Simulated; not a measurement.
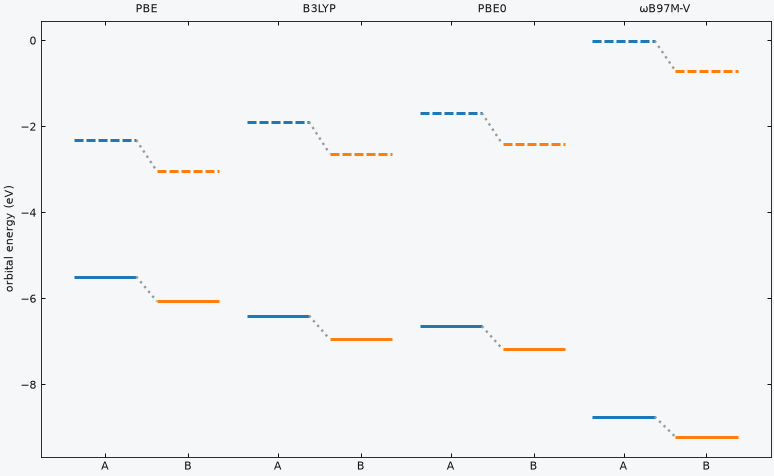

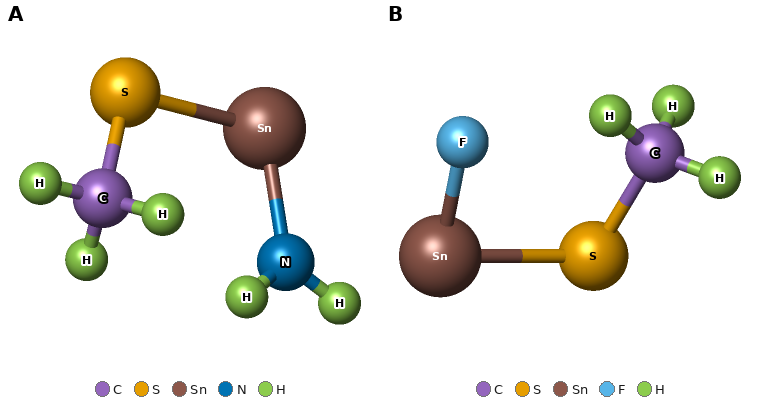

One change: A, CH₅NSSn (SMILES C[S][Sn][NH2]), becomes B, CH₃FSSn (SMILES C[S][Sn][F]). NH₂ on Sn is replaced by F. HOMO (solid) and LUMO (dashed) computed in def2-TZVPP at PBE0-D4/def2-TZVP geometries, both minima by their frequencies, gas phase.

### What does the change do to HOMO and LUMO?

PBE: the HOMO falls by 0.58 eV, the LUMO falls by 0.72 eV, and the separation goes from 3.17 to 3.02 eV. B3LYP: the HOMO falls by 0.55 eV, the LUMO falls by 0.74 eV, and the separation goes from 4.50 to 4.31 eV. PBE0: the HOMO falls by 0.53 eV, the LUMO falls by 0.73 eV, and the separation goes from 4.95 to 4.76 eV. ωB97M-V: the HOMO falls by 0.47 eV, the LUMO falls by 0.70 eV, and the separation goes from 8.74 to 8.51 eV.

### Do the functionals agree on the effect?

They agree on the direction for both levels; the HOMO shift lies between −0.58 and −0.47 eV and the LUMO shift between −0.74 and −0.70 eV, while the separations themselves differ by up to 5.6 eV between functionals.

Caveats: core potentials past krypton; spin-orbit coupling is left out, and with Sn it can shift these values; one conformer of each flexible molecule.
